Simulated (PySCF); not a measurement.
## Run report: W³⁺, atomic calculation

- system: W³⁺, configuration 1s2 2s2 2p6 3s2 3p6 3d10 4s2 4p6 4d10 4f14 5s2 5p6 5d3, multiplicity 4.
- method: unrestricted TPSSh, aug-cc-pVTZ-PP with ECP60, scalar-relativistic core potential (PySCF)

Input file:
```python
from pyscf import gto, scf, dft, mp, cc
mol = gto.M(atom="W 0 0 0", charge=3, spin=3, symmetry="D2h",
            basis="aug-cc-pVTZ-PP",
            ecp="aug-cc-pVTZ-PP")
mf = dft.UKS(mol, xc="TPSSH")
mf.irrep_nelec = {'Ag': (1, 1), 'B1g': (1, 0), 'B2g': (1, 0), 'B3g': (1, 0), 'B1u': (1, 1), 'B2u': (1, 1), 'B3u': (1, 1)}
mf.kernel()
```

The script is an equivalent of what the driver set up; the driver started from orbitals of its own, so the log can be shorter than this script's would be, and it computed the properties (radii, ⟨L²⟩, response) afterwards. It held the occupations shell by shell, which the script's counts by irreducible representation don't always enforce.

Log (extracts):
```
damping factor = 0
level_shift factor = 0
DIIS = <class 'pyscf.scf.diis.CDIIS'>
diis_start_cycle = 1
diis_space = 10
diis_damp = 0
SCF conv_tol = 1e-09
SCF conv_tol_grad = None
number electrons alpha = 7  beta = 4
XC functionals = TPSSH
    V. N. Staroverov, G. E. Scuseria, J. Tao, and J. P. Perdew.,  J. Chem. Phys. 119, 12129 (2003)
cycle= 1 E= -65.4603904146949  delta_E= -0.00311  |g|= 0.011  |ddm|= 0.0644
cycle= 2 E= -65.4604265341674  delta_E= -3.61e-05  |g|= 0.00358  |ddm|= 0.0211
cycle= 3 E= -65.4604306888098  delta_E= -4.15e-06  |g|= 0.000296  |ddm|= 0.00593
cycle= 4 E= -65.4604307172202  delta_E= -2.84e-08  |g|= 3.49e-06  |ddm|= 0.000461
cycle= 5 E= -65.4604307172246  delta_E= -4.35e-12  |g|= 1.08e-07  |ddm|= 6.92e-06
converged SCF energy = -65.4604307172246  <S^2> = 3.7512593  2S+1 = 4.0006296
```

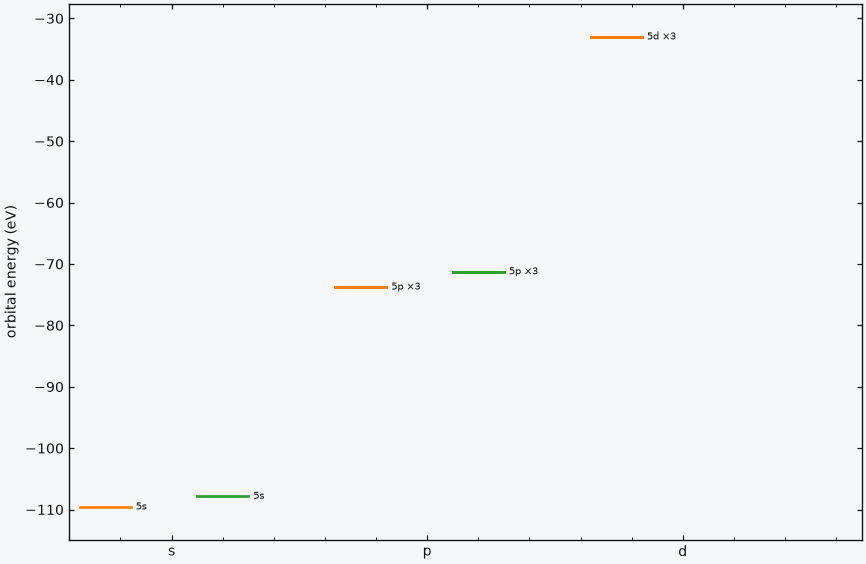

*Orbital energies of the mean field, from the top down to −109.6 eV, by angular momentum, α spin at the left of each column and β at the right; ×n counts the orbitals under one label.*

The highest filled orbital is 5d α at −33.0 eV, the lowest empty one d α at −30.3 eV.

Key numbers:

| quantity | value |
| --- | --- |
| outcome | converged |
| total energy (valence electrons, under a core potential) | −65.460431 hartree |
| ⟨S²⟩ | 3.751 |
| ⟨L²⟩ | 12.01 |
| SCF iterations | 5 |
| hardware | 1 CPU thread, shared host |
| CPU time | 4.5 s (integrals apart) |
